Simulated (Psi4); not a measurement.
# [BF4]− (tetrafluoroborate): wB97M-V/aug-cc-pVDZ

Aim: the vertical ionisation energy of [BF4]− (tetrafluoroborate) at wB97M-V/aug-cc-pVDZ, from 2 runs. The job is set up through a Python script.

The calculation is run with Psi4 1.11.

2 further runs of the same task are left out: 2 set aside as unsound or not needed. Runs told in other sessions of the task aren't counted.

### Step 1. Starting point

[BF4]− has 5 atoms, charge -1, and is taken as a singlet. As SMILES, `F[B-](F)(F)F`. The shape is that of a PBE0-D4/def2-TZVPD optimisation.

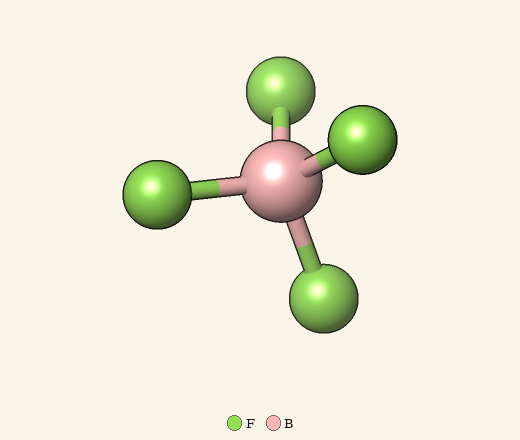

The structure, seen from a chosen angle (fluorine green, boron pink).

### Step 2. The energy at wB97M-V/aug-cc-pVDZ

File run.py:

```python
import psi4

psi4.set_memory(2200000000)
psi4.set_num_threads(1)
psi4.set_output_file('output.dat', False)

molecule = psi4.geometry("""
-1 1
F     -0.057100    -0.040200     1.404000
B      0.000000     0.000000     0.000100
F      0.948900    -0.931000    -0.457200
F     -1.262500    -0.319100    -0.529700
F      0.370700     1.290300    -0.417200
symmetry c1
no_reorient
no_com
""")

options = {'basis': 'aug-cc-pVDZ', 'reference': 'rks', 'puream': True, 'e_convergence': 1e-09, 'd_convergence': 1e-08, 'scf_type': 'pk', 'dft_radial_points': 99, 'dft_spherical_points': 590}
psi4.set_options(options)

E = psi4.energy('wb97m-v')
print(f'total energy {E:.8f} hartree = {E * 27.211386:.5f} eV')
for k, v in sorted(psi4.core.scalar_variables().items()):
    print(f'{k:45s} {v:18.10f}')
```

On the command line:

```
$ python run.py
```

output.dat:

```text
[...]
  Running in c1 symmetry.
[...]
  Nuclear repulsion =  179.786669064899513
[...]
  Multiplicity = 1
[...]
  Nalpha       = 21
  Nbeta        = 21
[...]
    Number of basis functions: 115
[...]
   @RKS iter   1:  -424.32176728253739   -9.95369e-01   6.17327e-03 DIIS/ADIIS
[...]
   @RKS iter   9:  -424.49365005547941   -9.14611e-11   5.36153e-09 DIIS
[...]
    Orbital Energies [Eh]
    ---------------------
    Doubly Occupied:
       1A    -24.687542     2A    -24.687495     3A    -24.687490
       4A    -24.687489     5A     -6.819799     6A     -1.139186
       7A     -1.084009     8A     -1.083946     9A     -1.083938
      10A     -0.480142    11A     -0.416621    12A     -0.416599
      13A     -0.416596    14A     -0.328723    15A     -0.328719
      16A     -0.303448    17A     -0.303429    18A     -0.303427
      19A     -0.270562    20A     -0.270562    21A     -0.270540
[...]
  @RKS Final Energy:  -424.49365005547941
   => Energetics <=
    Nuclear Repulsion Energy =            179.7866690648995132
    One-Electron Energy =                -959.1701251481688359
    Two-Electron Energy =                 388.6424553244870026
    DFT Exchange-Correlation Energy =     -33.9258693589904965
    Empirical Dispersion Energy =           0.0000000000000000
    VV10 Nonlocal Energy =                  0.1732200622933648
    Total Energy =                       -424.4936500554794065
[...]
 Multipole Moments:
 ------------------------------------------------------------------------------------
     Multipole            Electronic (a.u.)      Nuclear  (a.u.)        Total (a.u.)
 ------------------------------------------------------------------------------------
 L = 1.  Multiply by 2.5417464519 to convert [e a0] to [Debye]
 Dipole X            :          0.0000139           -0.0000000            0.0000139
 Dipole Y            :         -0.0000424            0.0000000           -0.0000424
 Dipole Z            :          0.0012742           -0.0007559            0.0005183
 Magnitude           :                                                    0.0005202
[...]
```

On the terminal:

```text
total energy -424.49365006 hartree = -11551.06057 eV
CURRENT ENERGY                                   -424.4936500555
CURRENT REFERENCE ENERGY                         -424.4936500555
DD SOLVATION ENERGY                                 0.0000000000
DFT FUNCTIONAL TOTAL ENERGY                      -424.4936500555
DFT TOTAL ENERGY                                 -424.4936500555
DFT VV10 ENERGY                                     0.1732200623
DFT XC ENERGY                                     -33.9258693590
GRID ELECTRONS ALPHA                               20.9999999204
GRID ELECTRONS BETA                                20.9999999204
GRID ELECTRONS TOTAL                               41.9999998409
NUCLEAR REPULSION ENERGY                          179.7866690649
ONE-ELECTRON ENERGY                              -959.1701251482
PCM POLARIZATION ENERGY                             0.0000000000
PE ENERGY                                           0.0000000000
SCF ITERATION ENERGY                             -424.4936500555
SCF ITERATIONS                                      9.0000000000
SCF TOTAL ENERGY                                 -424.4936500555
TWO-ELECTRON ENERGY                               388.6424553245
XC GRID RADIAL POINTS                              99.0000000000
XC GRID SPHERICAL POINTS                          590.0000000000
XC GRID TOTAL POINTS                           284242.0000000000
```

Run time: 2.1 min. Hardware: 1 thread of Intel Xeon Platinum 8259CL at 2.50GHz (Skylake/Cascade Lake), shared host; peak memory 0.96 GiB.

### Step 3. Doublet neutral BF4, same level

File calc.py:

```python
import psi4

psi4.set_memory('2200 MB')
psi4.set_num_threads(1)
psi4.set_output_file('psi4.out', False)

m = psi4.geometry("""
0 2
F     -0.057100    -0.040200     1.404000
B      0.000000     0.000000     0.000100
F      0.948900    -0.931000    -0.457200
F     -1.262500    -0.319100    -0.529700
F      0.370700     1.290300    -0.417200
units angstrom
symmetry c1
""")

psi4.set_options({
    'basis': 'aug-cc-pVDZ',
    'reference': 'uks',
    'puream': True,
    'e_convergence': 1e-09,
    'd_convergence': 1e-08,
    'scf_type': 'pk',
    'dft_radial_points': 99,
    'dft_spherical_points': 590,
    'maxiter': 100,
})

e, wfn = psi4.energy('WB97M-V', return_wfn=True)
print(f'total energy {e:.8f} hartree = {e * 27.211386:.5f} eV')
for k, v in sorted(psi4.core.scalar_variables().items()):
    print(f'{k:45s} {v:18.10f}')
```

On the command line:

```
$ python calc.py
```

psi4.out:

```text
[...]
  Running in c1 symmetry.
[...]
  Nuclear repulsion =  179.786669064899513
[...]
  Multiplicity = 2
[...]
  Nalpha       = 21
  Nbeta        = 20
[...]
    Number of basis functions: 115
[...]
   @UKS iter   1:  -424.13155045923418   -8.05152e-01   4.02235e-03 DIIS/ADIIS
[...]
   @UKS iter  30:  -424.20610627652587   -1.53477e-12   6.91125e-09 DIIS
[...]
   @S^2 Observed:                7.569157694E-01
[...]
    Orbital Energies [Eh]
    ---------------------
    Alpha Occupied:
       1A    -25.040515     2A    -25.040509     3A    -25.040494
       4A    -24.918393     5A     -7.112604     6A     -1.463665
       7A     -1.419989     8A     -1.419985     9A     -1.324019
      10A     -0.786830    11A     -0.734435    12A     -0.734434
      13A     -0.695260    14A     -0.656986    15A     -0.656980
      16A     -0.624924    17A     -0.618746    18A     -0.618742
      19A     -0.582806    20A     -0.524607    21A     -0.524605
    Alpha Virtual:
      22A      0.024021    23A      0.038458    24A      0.038458
      25A      0.043507    26A      0.157482    27A      0.157484
[...]
  @UKS Final Energy:  -424.20610627652587
   => Energetics <=
    Nuclear Repulsion Energy =            179.7866690648995132
    One-Electron Energy =                -946.8089028368815434
    Two-Electron Energy =                 376.3156582859322157
    DFT Exchange-Correlation Energy =     -33.6699212656491369
    Empirical Dispersion Energy =           0.0000000000000000
    VV10 Nonlocal Energy =                  0.1703904751729852
    Total Energy =                       -424.2061062765258725
  UHF NO Occupations:
  HONO-2 :   19  A 1.9984388
  HONO-1 :   20  A 1.9984385
[...]
 Multipole Moments:
 ------------------------------------------------------------------------------------
     Multipole            Electronic (a.u.)      Nuclear  (a.u.)        Total (a.u.)
 ------------------------------------------------------------------------------------
 L = 1.  Multiply by 2.5417464519 to convert [e a0] to [Debye]
 Dipole X            :          0.0245105           -0.0000000            0.0245105
 Dipole Y            :          0.0173334            0.0000000            0.0173334
 Dipole Z            :         -0.6037877           -0.0000444           -0.6038322
 Magnitude           :                                                    0.6045779
[...]
```

The script printed:

```text
total energy -424.20610628 hartree = -11543.23610 eV
CURRENT ENERGY                                   -424.2061062765
CURRENT REFERENCE ENERGY                         -424.2061062765
DD SOLVATION ENERGY                                 0.0000000000
DFT FUNCTIONAL TOTAL ENERGY                      -424.2061062765
DFT TOTAL ENERGY                                 -424.2061062765
DFT VV10 ENERGY                                     0.1703904752
DFT XC ENERGY                                     -33.6699212656
GRID ELECTRONS ALPHA                               20.9999999264
GRID ELECTRONS BETA                                19.9999998964
GRID ELECTRONS TOTAL                               40.9999998228
NUCLEAR REPULSION ENERGY                          179.7866690649
ONE-ELECTRON ENERGY                              -946.8089028369
PCM POLARIZATION ENERGY                             0.0000000000
PE ENERGY                                           0.0000000000
SCF ITERATION ENERGY                             -424.2061062765
SCF ITERATIONS                                     30.0000000000
SCF TOTAL ENERGY                                 -424.2061062765
TWO-ELECTRON ENERGY                               376.3156582859
XC GRID RADIAL POINTS                              99.0000000000
XC GRID SPHERICAL POINTS                          590.0000000000
XC GRID TOTAL POINTS                           284244.0000000000
```

Run time: 6.8 min. Hardware: 1 thread of Intel Xeon Platinum 8259CL at 2.50GHz (Skylake/Cascade Lake), shared host; peak memory 0.97 GiB.

### Step 4. Outcome

Level: wB97M-V/aug-cc-pVDZ.

```
                                                             quantity          value
                                         singlet [BF4]−: total energy  -424.49365 Eh
                                          singlet [BF4]−: HOMO energy       -7.36 eV
                                          singlet [BF4]−: LUMO energy        4.54 eV
singlet [BF4]−: HOMO–LUMO gap (to an unbound level, set by the basis)       11.90 eV
                                    doublet neutral BF4: total energy  -424.20611 Eh
                                   doublet neutral BF4: dipole moment         1.54 D
              doublet neutral BF4: HOMO energy (highest over α and β)      -14.18 eV
               doublet neutral BF4: LUMO energy (lowest over α and β)       -8.34 eV
                                            doublet neutral BF4: ⟨S²⟩          0.757
                  vertical detachment energy (to the doublet neutral)       7.824 eV
```

In words: The vertical ionisation energy comes to 7.82 eV (180 kcal/mol). The negative HOMO energy of the first species, 7.36 eV, lies 0.46 eV below that difference.
